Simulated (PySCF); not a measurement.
# C₂H₈GeS: core binding energies at several levels of theory, part 2 of 3

PySCF 2.14.0. Atoms count from 0. The steps go on from the part before.

## (6) Core holes by ΔSCF: PBE, X2C

Job settings and geometry (Å):

```
{"job": {"kind": "xps", "xc": "PBE"}, "charge": 0, "multiplicity": 1}
C      2.445413    -0.234658    -0.163538
S      0.942542    -1.026863     0.488313
Ge    -0.593400     0.434599    -0.183929
C     -2.306964    -0.252784     0.429828
H      3.289423    -0.885911     0.103309
H      2.610875     0.754152     0.288377
H      2.411201    -0.138954    -1.258537
H     -0.279782     1.820273     0.423841
H     -0.544476     0.555139    -1.723918
H     -3.122385     0.412397     0.111023
H     -2.313917    -0.322574     1.526646
H     -2.481536    -1.253523     0.010065
```

Method: delta-SCF UKS PBE, pcX-2 on the ionised atom, pcseg-1 elsewhere, spin-free X2C.

What it wrote:

```text
ground state, core basis on atom 0 (C), 144 functions
  cycle   1  E = -2573.55307805  |g| = 4.84e-01
  cycle   2  E = -2573.45072502  |g| = 7.56e-01
  cycle   3  E = -2573.61826788  |g| = 5.56e-02
  cycle   4  E = -2573.61931059  |g| = 1.98e-02
  cycle   5  E = -2573.61943439  |g| = 7.72e-03
  cycle   6  E = -2573.61945081  |g| = 1.89e-03
  cycle   7  E = -2573.61945175  |g| = 4.69e-04
  E(ground) = -2573.62314070 Eh
hole in C 1s of atom 0
  cycle   1  E = -2562.38381327  |g| = 1.52e+00
  cycle   2  E = -2560.91589603  |g| = 2.23e+00
  cycle   3  E = -2562.82664788  |g| = 4.64e-01
  cycle   4  E = -2562.88750294  |g| = 3.14e-01
  cycle   5  E = -2562.94578401  |g| = 8.13e-02
  cycle   6  E = -2562.94892745  |g| = 2.05e-02
  cycle   7  E = -2562.94917854  |g| = 5.07e-03
  cycle   8  E = -2562.94919419  |g| = 1.54e-03
  cycle   9  E = -2562.94919357  |g| = 4.05e-04
  E(ion) = -2562.95297551 Eh   <S^2> = 0.7628   hole on atom = 1.000   binding energy = 290.350 eV
ground state, core basis on atom 1 (S), 155 functions
  cycle   1  E = -2573.75610246  |g| = 3.54e-01
  cycle   2  E = -2573.75614055  |g| = 4.74e-02
  cycle   3  E = -2573.75594368  |g| = 4.52e-02
  cycle   4  E = -2573.75632823  |g| = 1.22e-02
  cycle   5  E = -2573.75637521  |g| = 2.60e-03
  cycle   6  E = -2573.75637340  |g| = 3.25e-04
  E(ground) = -2573.76020571 Eh
hole in S 1s of atom 1
  cycle   1  E = -2481.67827034  |g| = 5.17e+00
  cycle   2  E = -2481.46365624  |g| = 2.55e+00
  cycle   3  E = -2481.73721382  |g| = 1.38e+00
  cycle   4  E = -2482.80084492  |g| = 4.09e-01
  cycle   5  E = -2482.88836318  |g| = 1.57e-01
  cycle   6  E = -2482.90001303  |g| = 5.27e-02
  cycle   7  E = -2482.90133770  |g| = 1.71e-02
  cycle   8  E = -2482.90148655  |g| = 2.52e-03
  cycle   9  E = -2482.90149051  |g| = 8.66e-04
  cycle  10  E = -2482.90149100  |g| = 3.68e-04
  E(ion) = -2482.90532926 Eh   <S^2> = 0.7512   hole on atom = 1.000   binding energy = 2472.287 eV
hole in S 2p of atom 1
  cycle   1  E = -2567.14100301  |g| = 1.53e+00
  cycle   2  E = -2566.74420301  |g| = 1.52e+00
  cycle   3  E = -2567.49863029  |g| = 3.57e-01
  cycle   4  E = -2567.56852142  |g| = 1.60e-01
  cycle   5  E = -2567.58049728  |g| = 6.89e-02
  cycle   6  E = -2567.58312633  |g| = 5.31e-03
  cycle   7  E = -2567.58313998  |g| = 2.27e-03
  cycle   8  E = -2567.58314382  |g| = 5.85e-04
  cycle   9  E = -2567.58314245  |g| = 1.70e-04
  E(ion) = -2567.58701576 Eh   <S^2> = 0.7513   hole on atom = 1.001   binding energy = 167.981 eV
  2p3/2 = 167.715 eV   2p1/2 = 168.957 eV
ground state, core basis on atom 3 (C), 144 functions
  cycle   1  E = -2573.61954285  |g| = 7.22e-02
  cycle   2  E = -2573.61941154  |g| = 2.78e-02
  cycle   3  E = -2573.61925524  |g| = 3.67e-02
  cycle   4  E = -2573.61961725  |g| = 2.61e-03
  cycle   5  E = -2573.61961948  |g| = 6.12e-04
  cycle   6  E = -2573.61961603  |g| = 1.38e-04
  E(ground) = -2573.62328915 Eh
hole in C 1s of atom 3
  cycle   1  E = -2562.40816403  |g| = 1.52e+00
  cycle   2  E = -2559.76349749  |g| = 2.46e+00
  cycle   3  E = -2562.73401746  |g| = 5.81e-01
  cycle   4  E = -2562.87496756  |g| = 3.83e-01
  cycle   5  E = -2562.96700310  |g| = 1.30e-01
  cycle   6  E = -2562.97697324  |g| = 3.07e-02
  cycle   7  E = -2562.97762035  |g| = 9.86e-03
  cycle   8  E = -2562.97767724  |g| = 2.59e-03
  cycle   9  E = -2562.97768027  |g| = 1.36e-03
  cycle  10  E = -2562.97768019  |g| = 3.78e-04
  E(ion) = -2562.98141253 Eh   <S^2> = 0.7610   hole on atom = 1.000   binding energy = 289.580 eV
```

Run time: 15 s. Hardware: 1 thread of Arm Neoverse V1, shared host; peak memory 0.47 GiB.

The holes in one table. −ε is the ground-state orbital energy:

```csv
hole,stands for,environment,ΔSCF (eV; 2p as the shell's mean),−ε (eV),⟨S²⟩
C1s on C0,C0,methyl carbon bonded to S,290.35,269.9,0.763
S1s on S1,S1,"sulfur bonded to C, Ge",2472.29,2402.5,0.751
S2p on S1,S1,"sulfur bonded to C, Ge",168.13,154.3,0.751
C1s on C3,C3,methyl carbon bonded to Ge,289.58,269.2,0.761
```

With the spin-orbit splitting: S1 2p3/2 167.71, 2p1/2 168.96 eV. The table gives each 2p level as the mean over the whole 2p shell (two parts 2p3/2, one part 2p1/2), which differs a little from the single hole in the log.

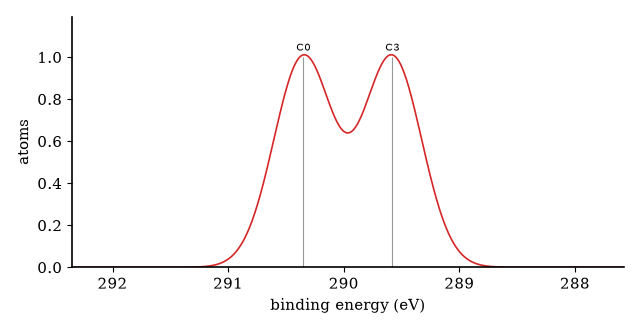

The C1s photoelectron lines, weighted by the number of atoms. Lines are broadened to a width of 0.60 eV (Gaussian).

## (7) Core holes by ΔSCF: HF, X2C

Same as in step 6 but for these lines:

```diff
@@ -1,2 +1,2 @@
-{"job": {"kind": "xps", "xc": "PBE"}, "charge": 0, "multiplicity": 1}
+{"job": {"kind": "xps", "xc": "HF"}, "charge": 0, "multiplicity": 1}
 C      2.445413    -0.234658    -0.163538
```

Method: delta-SCF UKS HF, pcX-2 on the ionised atom, pcseg-1 elsewhere, spin-free X2C.

What it wrote:

```text
ground state, core basis on atom 0 (C), 144 functions
  cycle   1  E = -2571.18433634  |g| = 3.54e-01
  cycle   2  E = -2571.22874714  |g| = 1.46e-01
  cycle   3  E = -2571.23482875  |g| = 3.97e-02
  cycle   4  E = -2571.23554883  |g| = 6.98e-03
  cycle   5  E = -2571.23557302  |g| = 2.46e-03
  cycle   6  E = -2571.23557698  |g| = 7.23e-04
  cycle   7  E = -2571.23557739  |g| = 1.77e-04
  E(ground) = -2571.23557739 Eh
hole in C 1s of atom 0
  cycle   1  E = -2559.97052974  |g| = 1.49e+00
  cycle   2  E = -2560.29405423  |g| = 8.33e-01
  cycle   3  E = -2560.52925322  |g| = 1.18e-01
  cycle   4  E = -2560.53590545  |g| = 2.52e-02
  cycle   5  E = -2560.53670286  |g| = 1.59e-02
  cycle   6  E = -2560.53729563  |g| = 8.54e-03
  cycle   7  E = -2560.53752076  |g| = 3.49e-03
  cycle   8  E = -2560.53755691  |g| = 1.43e-03
  cycle   9  E = -2560.53756263  |g| = 6.82e-04
  cycle  10  E = -2560.53756412  |g| = 3.57e-04
  E(ion) = -2560.53756412 Eh   <S^2> = 0.8009   hole on atom = 1.000   binding energy = 291.108 eV
ground state, core basis on atom 1 (S), 155 functions
  cycle   1  E = -2571.37167750  |g| = 9.88e-02
  cycle   2  E = -2571.37188049  |g| = 9.61e-03
  cycle   3  E = -2571.37189297  |g| = 3.02e-03
  cycle   4  E = -2571.37189526  |g| = 9.00e-04
  cycle   5  E = -2571.37189570  |g| = 2.90e-04
  E(ground) = -2571.37189570 Eh
hole in S 1s of atom 1
  cycle   1  E = -2479.14715964  |g| = 5.05e+00
  cycle   2  E = -2480.18073934  |g| = 1.16e+00
  cycle   3  E = -2480.33233145  |g| = 1.39e-01
  cycle   4  E = -2480.33827654  |g| = 2.81e-02
  cycle   5  E = -2480.33862045  |g| = 5.53e-03
  cycle   6  E = -2480.33865123  |g| = 2.61e-03
  cycle   7  E = -2480.33866143  |g| = 1.30e-03
  cycle   8  E = -2480.33866595  |g| = 5.72e-04
  cycle   9  E = -2480.33866688  |g| = 2.61e-04
  E(ion) = -2480.33866688 Eh   <S^2> = 0.7541   hole on atom = 1.000   binding energy = 2477.140 eV
hole in S 2p of atom 1
  cycle   1  E = -2564.75320860  |g| = 1.49e+00
  cycle   2  E = -2565.11777532  |g| = 5.63e-01
  cycle   3  E = -2565.18586314  |g| = 3.49e-02
  cycle   4  E = -2565.18676001  |g| = 1.55e-02
  cycle   5  E = -2565.18697350  |g| = 7.32e-03
  cycle   6  E = -2565.18707363  |g| = 4.03e-03
  cycle   7  E = -2565.18711582  |g| = 1.81e-03
  cycle   8  E = -2565.18712595  |g| = 6.94e-04
  cycle   9  E = -2565.18712702  |g| = 3.37e-04
  E(ion) = -2565.18712702 Eh   <S^2> = 0.7658   hole on atom = 1.001   binding energy = 168.296 eV
  2p3/2 = 167.884 eV   2p1/2 = 169.068 eV
ground state, core basis on atom 3 (C), 144 functions
  cycle   1  E = -2571.23606338  |g| = 2.88e-02
  cycle   2  E = -2571.23619503  |g| = 5.38e-03
  cycle   3  E = -2571.23620562  |g| = 2.17e-03
  cycle   4  E = -2571.23620750  |g| = 5.80e-04
  cycle   5  E = -2571.23620779  |g| = 1.64e-04
  E(ground) = -2571.23620779 Eh
hole in C 1s of atom 3
  cycle   1  E = -2560.00322923  |g| = 1.49e+00
  cycle   2  E = -2560.35926153  |g| = 7.86e-01
  cycle   3  E = -2560.56480747  |g| = 1.00e-01
  cycle   4  E = -2560.56924390  |g| = 2.10e-02
  cycle   5  E = -2560.56984824  |g| = 1.33e-02
  cycle   6  E = -2560.57020288  |g| = 6.65e-03
  cycle   7  E = -2560.57030845  |g| = 2.07e-03
  cycle   8  E = -2560.57031753  |g| = 5.68e-04
  cycle   9  E = -2560.57031804  |g| = 1.74e-04
  E(ion) = -2560.57031804 Eh   <S^2> = 0.7868   hole on atom = 1.000   binding energy = 290.234 eV
```

It took 20 s on 1 thread of Arm Neoverse V1, shared host; peak memory 0.5 GiB.

The holes in one table. −ε is the ground-state orbital energy:

```
     hole  stands for                 environment  ΔSCF (eV; 2p as the shell's mean)  −ε (eV)   ⟨S²⟩
C1s on C0          C0   methyl carbon bonded to S                             291.11    306.5  0.801
S1s on S1          S1      sulfur bonded to C, Ge                            2477.14   2509.6  0.754
S2p on S1          S1      sulfur bonded to C, Ge                             168.28    180.1  0.766
C1s on C3          C3  methyl carbon bonded to Ge                             290.23    305.7  0.787
```

With the spin-orbit splitting: S1 2p3/2 167.88, 2p1/2 169.07 eV. The table gives each 2p level as the mean over the whole 2p shell (two parts 2p3/2, one part 2p1/2), which differs a little from the single hole in the log.

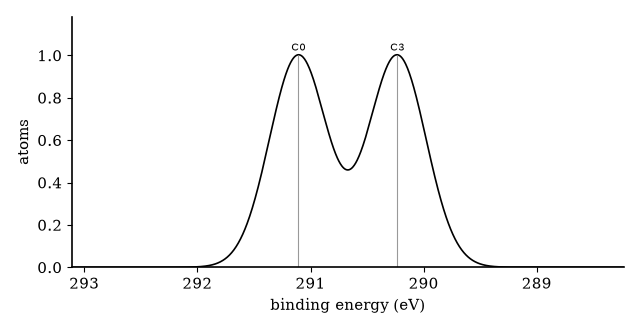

The C1s photoelectron lines, weighted by the number of atoms. Lines are broadened to a width of 0.60 eV (Gaussian).

## (8) X-ray photoelectron lines: SCAN, X2C

Same as in step 7 but for these lines:

```diff
@@ -1,2 +1,2 @@
-{"job": {"kind": "xps", "xc": "HF"}, "charge": 0, "multiplicity": 1}
+{"job": {"kind": "xps", "basis": "pcX-1"}, "charge": 0, "multiplicity": 1}
 C      2.445413    -0.234658    -0.163538
```

Method: delta-SCF UKS SCAN, pcX-1 on the ionised atom, pcseg-1 elsewhere, spin-free X2C.

What it wrote:

```text
ground state, core basis on atom 0 (C), 123 functions
  cycle   1  E = -2574.08081811  |g| = 4.50e-01
  cycle   2  E = -2574.02667397  |g| = 6.10e-01
  cycle   3  E = -2574.13702175  |g| = 5.20e-02
  cycle   4  E = -2574.13789808  |g| = 2.48e-02
  cycle   5  E = -2574.13808833  |g| = 8.55e-03
  cycle   6  E = -2574.13810874  |g| = 1.70e-03
  cycle   7  E = -2574.13811196  |g| = 5.63e-04
  cycle   8  E = -2574.13811206  |g| = 1.24e-04
  E(ground) = -2574.28733896 Eh
hole in C 1s of atom 0
  cycle   1  E = -2562.86557764  |g| = 1.50e+00
  cycle   2  E = -2561.88838723  |g| = 1.94e+00
  cycle   3  E = -2563.34047665  |g| = 4.25e-01
  cycle   4  E = -2563.40632468  |g| = 2.12e-01
  cycle   5  E = -2563.43294589  |g| = 6.06e-02
  cycle   6  E = -2563.43478562  |g| = 1.47e-02
  cycle   7  E = -2563.43492432  |g| = 3.97e-03
  cycle   8  E = -2563.43493909  |g| = 1.86e-03
  cycle   9  E = -2563.43494243  |g| = 8.25e-04
  cycle  10  E = -2563.43494348  |g| = 2.65e-04
  E(ion) = -2563.58512908 Eh   <S^2> = 0.7728   hole on atom = 1.000   binding energy = 291.222 eV
ground state, core basis on atom 1 (S), 135 functions
  cycle   1  E = -2574.28259322  |g| = 2.64e-01
  cycle   2  E = -2574.28203275  |g| = 6.56e-02
  cycle   3  E = -2574.28101387  |g| = 8.94e-02
  cycle   4  E = -2574.28324147  |g| = 4.78e-03
  cycle   5  E = -2574.28324402  |g| = 2.07e-03
  cycle   6  E = -2574.28324248  |g| = 3.64e-04
  E(ground) = -2574.41686280 Eh
hole in S 1s of atom 1
  cycle   1  E = -2482.06374679  |g| = 5.08e+00
  cycle   2  E = -2482.37114231  |g| = 2.16e+00
  cycle   3  E = -2482.77496648  |g| = 9.69e-01
  cycle   4  E = -2483.22827619  |g| = 3.26e-01
  cycle   5  E = -2483.28125677  |g| = 9.14e-02
  cycle   6  E = -2483.28532296  |g| = 3.04e-02
  cycle   7  E = -2483.28575730  |g| = 8.13e-03
  cycle   8  E = -2483.28578807  |g| = 4.27e-03
  cycle   9  E = -2483.28579651  |g| = 8.16e-04
  cycle  10  E = -2483.28579553  |g| = 2.75e-04
  E(ion) = -2483.41231505 Eh   <S^2> = 0.7514   hole on atom = 1.000   binding energy = 2476.360 eV
hole in S 2p of atom 1
  cycle   1  E = -2567.62162945  |g| = 1.52e+00
  cycle   2  E = -2567.52176855  |g| = 1.28e+00
  cycle   3  E = -2568.01761826  |g| = 2.91e-01
  cycle   4  E = -2568.06210979  |g| = 1.08e-01
  cycle   5  E = -2568.06774649  |g| = 4.28e-02
  cycle   6  E = -2568.06872482  |g| = 9.21e-03
  cycle   7  E = -2568.06877662  |g| = 3.18e-03
  cycle   8  E = -2568.06878059  |g| = 1.22e-03
  cycle   9  E = -2568.06878103  |g| = 6.24e-04
  cycle  10  E = -2568.06878135  |g| = 2.47e-04
  E(ion) = -2568.20964489 Eh   <S^2> = 0.7529   hole on atom = 1.001   binding energy = 168.907 eV
  2p3/2 = 168.702 eV   2p1/2 = 169.951 eV
ground state, core basis on atom 3 (C), 123 functions
  cycle   1  E = -2574.13764043  |g| = 4.30e-02
  cycle   2  E = -2574.13696055  |g| = 6.24e-02
  cycle   3  E = -2574.13809315  |g| = 4.03e-03
  cycle   4  E = -2574.13809953  |g| = 2.45e-03
  cycle   5  E = -2574.13809954  |g| = 4.41e-04
  E(ground) = -2574.28754257 Eh
hole in C 1s of atom 3
  cycle   1  E = -2562.89380734  |g| = 1.50e+00
  cycle   2  E = -2561.96352412  |g| = 1.89e+00
  cycle   3  E = -2563.38140556  |g| = 3.93e-01
  cycle   4  E = -2563.42510002  |g| = 2.43e-01
  cycle   5  E = -2563.46277178  |g| = 6.95e-02
  cycle   6  E = -2563.46557777  |g| = 1.44e-02
  cycle   7  E = -2563.46572411  |g| = 4.62e-03
  cycle   8  E = -2563.46574105  |g| = 2.15e-03
  cycle   9  E = -2563.46574461  |g| = 1.28e-03
  cycle  10  E = -2563.46574861  |g| = 4.60e-04
  E(ion) = -2563.61471109 Eh   <S^2> = 0.7679   hole on atom = 1.000   binding energy = 290.423 eV
```

Run time: 19 s. Hardware: 1 thread of Arm Neoverse V1, shared host; peak memory 0.39 GiB.

Binding energies by hole, beside the orbital energy of the ground state; the difference holds orbital relaxation and, for a density functional, its self-interaction error:

```
     hole  stands for                 environment  ΔSCF (eV; 2p as the shell's mean)  −ε (eV)   ⟨S²⟩
C1s on C0          C0   methyl carbon bonded to S                             291.22    274.4  0.773
S1s on S1          S1      sulfur bonded to C, Ge                            2476.36   2414.4  0.751
S2p on S1          S1      sulfur bonded to C, Ge                             169.12    157.6  0.753
C1s on C3          C3  methyl carbon bonded to Ge                             290.42    273.6  0.768
```

With the spin-orbit splitting: S1 2p3/2 168.70, 2p1/2 169.95 eV. The table gives each 2p level as the mean over the whole 2p shell (two parts 2p3/2, one part 2p1/2), which differs a little from the single hole in the log.

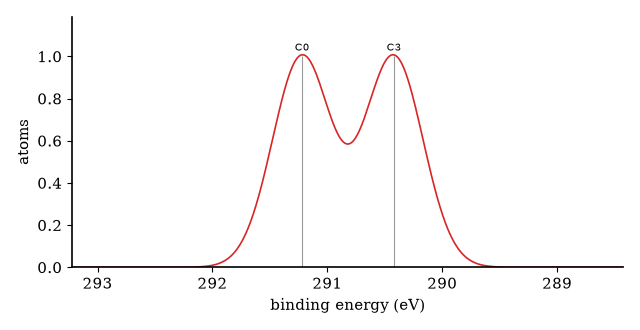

The C1s photoelectron lines, weighted by the number of atoms. Lines are broadened to a width of 0.60 eV (Gaussian).

## (9) X-ray photoelectron lines: SCAN, X2C

Same as in step 8 but for these lines:

```diff
@@ -1,2 +1,2 @@
-{"job": {"kind": "xps", "basis": "pcX-1"}, "charge": 0, "multiplicity": 1}
+{"job": {"kind": "xps", "basis": "def2-TZVP"}, "charge": 0, "multiplicity": 1}
 C      2.445413    -0.234658    -0.163538
```

Level: delta-SCF UKS SCAN, def2-TZVP on the ionised atom, pcseg-1 elsewhere, spin-free X2C.

What it wrote:

```text
ground state, core basis on atom 0 (C), 130 functions
  cycle   1  E = -2574.09837428  |g| = 4.57e-01
  cycle   2  E = -2574.04152093  |g| = 6.23e-01
  cycle   3  E = -2574.15635940  |g| = 5.43e-02
  cycle   4  E = -2574.15732093  |g| = 2.53e-02
  cycle   5  E = -2574.15751990  |g| = 8.65e-03
  cycle   6  E = -2574.15754514  |g| = 1.82e-03
  cycle   7  E = -2574.15754841  |g| = 6.12e-04
  cycle   8  E = -2574.15755019  |g| = 1.27e-04
  E(ground) = -2574.30726730 Eh
hole in C 1s of atom 0
  cycle   1  E = -2562.88340784  |g| = 1.47e+00
  cycle   2  E = -2561.91429361  |g| = 1.81e+00
  cycle   3  E = -2563.31464027  |g| = 4.78e-01
  cycle   4  E = -2563.41419391  |g| = 2.02e-01
  cycle   5  E = -2563.43806050  |g| = 6.15e-02
  cycle   6  E = -2563.43997428  |g| = 1.60e-02
  cycle   7  E = -2563.44013783  |g| = 4.09e-03
  cycle   8  E = -2563.44015148  |g| = 2.19e-03
  cycle   9  E = -2563.44015814  |g| = 8.38e-04
  cycle  10  E = -2563.44015771  |g| = 2.66e-04
  E(ion) = -2563.59033926 Eh   <S^2> = 0.7718   hole on atom = 1.000   binding energy = 291.622 eV
ground state, core basis on atom 1 (S), 132 functions
  cycle   1  E = -2574.17446105  |g| = 4.36e-02
  cycle   2  E = -2574.17386986  |g| = 5.87e-02
  cycle   3  E = -2574.17490686  |g| = 8.90e-03
  cycle   4  E = -2574.17491882  |g| = 2.45e-03
  cycle   5  E = -2574.17491704  |g| = 5.37e-04
  cycle   6  E = -2574.17492085  |g| = 2.76e-04
  E(ground) = -2574.31121290 Eh
hole in S 1s of atom 1
  cycle   1  E = -2481.93418398  |g| = 3.45e+00
  cycle   2  E = -2482.06214085  |g| = 1.81e+00
  cycle   3  E = -2482.58218022  |g| = 8.45e-01
  cycle   4  E = -2482.99820272  |g| = 2.14e-01
  cycle   5  E = -2483.01867370  |g| = 9.67e-02
  cycle   6  E = -2483.02381057  |g| = 1.46e-02
  cycle   7  E = -2483.02387513  |g| = 9.01e-03
  cycle   8  E = -2483.02392208  |g| = 1.56e-03
  cycle   9  E = -2483.02392478  |g| = 5.82e-04
  cycle  10  E = -2483.02392382  |g| = 2.59e-04
  E(ion) = -2483.15464265 Eh   <S^2> = 0.7514   hole on atom = 1.000   binding energy = 2480.497 eV
hole in S 2p of atom 1
  cycle   1  E = -2567.50584758  |g| = 1.47e+00
  cycle   2  E = -2567.32509941  |g| = 1.24e+00
  cycle   3  E = -2567.87092634  |g| = 3.42e-01
  cycle   4  E = -2567.94021487  |g| = 1.08e-01
  cycle   5  E = -2567.94590841  |g| = 4.71e-02
  cycle   6  E = -2567.94714877  |g| = 7.25e-03
  cycle   7  E = -2567.94716583  |g| = 4.76e-03
  cycle   8  E = -2567.94718057  |g| = 1.17e-03
  cycle   9  E = -2567.94718047  |g| = 5.94e-04
  cycle  10  E = -2567.94718321  |g| = 3.44e-04
  E(ion) = -2568.09101609 Eh   <S^2> = 0.7531   hole on atom = 1.001   binding energy = 169.260 eV
  2p3/2 = 169.043 eV   2p1/2 = 170.269 eV
ground state, core basis on atom 3 (C), 130 functions
  cycle   1  E = -2574.15750443  |g| = 2.38e-02
  cycle   2  E = -2574.15732786  |g| = 3.27e-02
  cycle   3  E = -2574.15765428  |g| = 4.15e-03
  cycle   4  E = -2574.15765866  |g| = 1.28e-03
  cycle   5  E = -2574.15765588  |g| = 4.42e-04
  E(ground) = -2574.30739308 Eh
hole in C 1s of atom 3
  cycle   1  E = -2562.91170627  |g| = 1.47e+00
  cycle   2  E = -2561.83214375  |g| = 1.82e+00
  cycle   3  E = -2563.33750852  |g| = 4.67e-01
  cycle   4  E = -2563.42206243  |g| = 2.63e-01
  cycle   5  E = -2563.46510929  |g| = 8.35e-02
  cycle   6  E = -2563.46919106  |g| = 1.85e-02
  cycle   7  E = -2563.46942415  |g| = 5.24e-03
  cycle   8  E = -2563.46944557  |g| = 2.24e-03
  cycle   9  E = -2563.46944983  |g| = 1.37e-03
  cycle  10  E = -2563.46945120  |g| = 5.94e-04
  cycle  11  E = -2563.46945182  |g| = 1.42e-04
  E(ion) = -2563.61846238 Eh   <S^2> = 0.7668   hole on atom = 1.000   binding energy = 290.861 eV
```

It took 21 s on 1 thread of Arm Neoverse V1, shared host; peak memory 0.4 GiB.

The holes in one table. −ε is the ground-state orbital energy:

```csv
hole,stands for,environment,ΔSCF (eV; 2p as the shell's mean),−ε (eV),⟨S²⟩
C1s on C0,C0,methyl carbon bonded to S,291.62,274.4,0.772
S1s on S1,S1,"sulfur bonded to C, Ge",2480.50,2415.7,0.751
S2p on S1,S1,"sulfur bonded to C, Ge",169.45,157.8,0.753
C1s on C3,C3,methyl carbon bonded to Ge,290.86,273.6,0.767
```

With the spin-orbit splitting: S1 2p3/2 169.04, 2p1/2 170.27 eV. The table gives each 2p level as the mean over the whole 2p shell (two parts 2p3/2, one part 2p1/2), which differs a little from the single hole in the log.

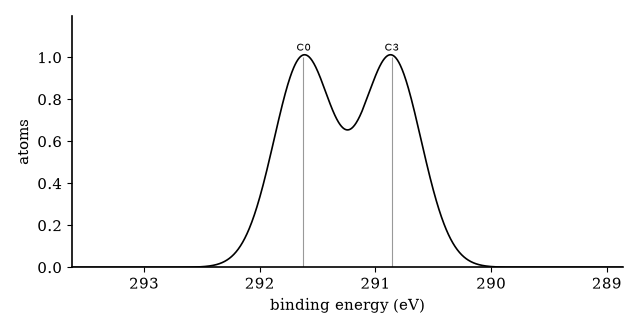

The C1s photoelectron lines, weighted by the number of atoms. Lines are broadened to a width of 0.60 eV (Gaussian).

(Continued in part 3 of 3.)
